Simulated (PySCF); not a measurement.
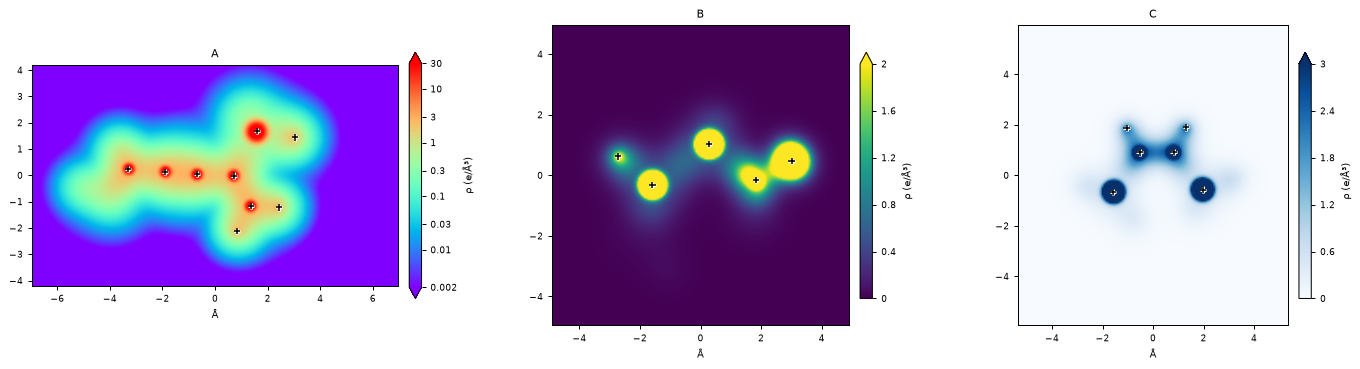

The electron density of 3 systems, each on a plane through atoms (crosses mark nuclei in the plane).

Computed with PySCF, CAM-B3LYP/def2-SVPD, SCF density, gas phase.

System 1: CH$_{7}$ClF$_{2}$Si$_{3}$ (SMILES FC(F)(Cl)[SiH2][SiH2][SiH3]), the plane of atoms F3, C2 and Si5. Geometry: GFN2-xTB.

```json
{"atom": "F", "x (Å)": "-1.9887", "y (Å)": "-0.3466", "z (Å)": "-1.3644"}
{"atom": "C", "x (Å)": "-2.0729", "y (Å)": "0.2282", "z (Å)": "-0.1400"}
{"atom": "F", "x (Å)": "-3.3925", "y (Å)": "0.3654", "z (Å)": "0.0973"}
{"atom": "Cl", "x (Å)": "-1.3697", "y (Å)": "1.8746", "z (Å)": "-0.2744"}
{"atom": "Si", "x (Å)": "-1.1463", "y (Å)": "-0.8079", "z (Å)": "1.2261"}
{"atom": "Si", "x (Å)": "1.0593", "y (Å)": "-0.9713", "z (Å)": "0.5259"}
{"atom": "Si", "x (Å)": "2.1778", "y (Å)": "0.9878", "z (Å)": "-0.0546"}
{"atom": "H", "x (Å)": "-1.4418", "y (Å)": "-0.0178", "z (Å)": "2.4238"}
{"atom": "H", "x (Å)": "-2.0063", "y (Å)": "-1.9953", "z (Å)": "1.3038"}
{"atom": "H", "x (Å)": "1.7406", "y (Å)": "-1.6670", "z (Å)": "1.6326"}
{"atom": "H", "x (Å)": "1.0983", "y (Å)": "-1.9523", "z (Å)": "-0.5719"}
{"atom": "H", "x (Å)": "1.8833", "y (Å)": "1.4010", "z (Å)": "-1.4262"}
{"atom": "H", "x (Å)": "1.8275", "y (Å)": "2.0907", "z (Å)": "0.8424"}
{"atom": "H", "x (Å)": "3.6306", "y (Å)": "0.8101", "z (Å)": "0.0375"}
```

System 2: C$_{6}$H$_{8}$Si (SMILES C=CC#CC(=C)[SiH3]), the plane of atoms C6, C5 and Si7. Geometry: GFN2-xTB.

```json
{"atom": "C", "x (Å)": "3.5250", "y (Å)": "0.3234", "z (Å)": "-0.1529"}
{"atom": "C", "x (Å)": "2.5333", "y (Å)": "-0.1829", "z (Å)": "-0.8799"}
{"atom": "C", "x (Å)": "1.1721", "y (Å)": "-0.0033", "z (Å)": "-0.5755"}
{"atom": "C", "x (Å)": "0.0010", "y (Å)": "0.1638", "z (Å)": "-0.3225"}
{"atom": "C", "x (Å)": "-1.3718", "y (Å)": "0.2897", "z (Å)": "-0.0406"}
{"atom": "C", "x (Å)": "-1.8727", "y (Å)": "1.4316", "z (Å)": "0.4379"}
{"atom": "Si", "x (Å)": "-2.4199", "y (Å)": "-1.2510", "z (Å)": "-0.3913"}
{"atom": "H", "x (Å)": "3.3332", "y (Å)": "0.9135", "z (Å)": "0.7277"}
{"atom": "H", "x (Å)": "4.5561", "y (Å)": "0.1582", "z (Å)": "-0.4137"}
{"atom": "H", "x (Å)": "2.7367", "y (Å)": "-0.7795", "z (Å)": "-1.7622"}
{"atom": "H", "x (Å)": "-1.2553", "y (Å)": "2.2982", "z (Å)": "0.6214"}
{"atom": "H", "x (Å)": "-2.9226", "y (Å)": "1.5341", "z (Å)": "0.6559"}
{"atom": "H", "x (Å)": "-3.8071", "y (Å)": "-0.9502", "z (Å)": "-0.0353"}
{"atom": "H", "x (Å)": "-2.3082", "y (Å)": "-1.5795", "z (Å)": "-1.8144"}
{"atom": "H", "x (Å)": "-1.9042", "y (Å)": "-2.3580", "z (Å)": "0.4178"}
```

System 3: C$_{5}$H$_{14}$OSi$_{2}$, the plane of atoms Si8, C7 and H19. Geometry: PBE0-D3(BJ)/def2-SVP.

```xyz
22

C    -2.6101    1.0694    0.9521
C    -1.8224    0.5067   -0.2072
O    -0.8261   -0.3623    0.2810
Si    0.1091   -1.3531   -0.6906
C     0.9269   -2.5929    0.4351
C     1.3517   -0.2820   -1.6028
C     1.8963    0.8391   -1.0922
Si    1.6356    1.5715    0.6270
H    -3.0771    0.2575    1.5290
H    -3.4009    1.7464    0.5948
H    -1.9490    1.6321    1.6277
H    -2.4957   -0.0339   -0.9005
H    -1.3607    1.3279   -0.7888
H    -0.7698   -2.0280   -1.7014
H     0.1704   -3.1659    0.9926
H     1.5456   -3.2985   -0.1401
H     1.5736   -2.0754    1.1595
H     1.6444   -0.5719   -2.6232
H     2.5967    1.4021   -1.7276
H     1.5658    0.5311    1.6929
H     0.4195    2.4395    0.6847
H     2.8184    2.4451    0.9067
```

> Match each panel to its system.

Panel A is system 2, C$_{6}$H$_{8}$Si: the plane holds C, Si and H. C–C (1.21 Å): the density is about 2.7 e/Å³ at the midpoint. Panel B is system 1, CH$_{7}$ClF$_{2}$Si$_{3}$: the plane holds C, F, Si and H. C–F (1.35 Å): the density is about 2.3 e/Å³ at the midpoint, with its minimum of 1.8 e/Å³ about 0.5 Å from C. Panel C is system 3, C$_{5}$H$_{14}$OSi$_{2}$: the plane holds Si, C and H. C–C (1.35 Å): the density is about 2.2 e/Å³ at the midpoint.

Run times: 3 timed runs behind this (TDDFT CAM-B3LYP/def2-SVPD; inputs of 14 to 22 atoms) needed 72 s to 19 min of wall time each, on one thread of Arm Neoverse N1. The hosts were shared with other jobs.
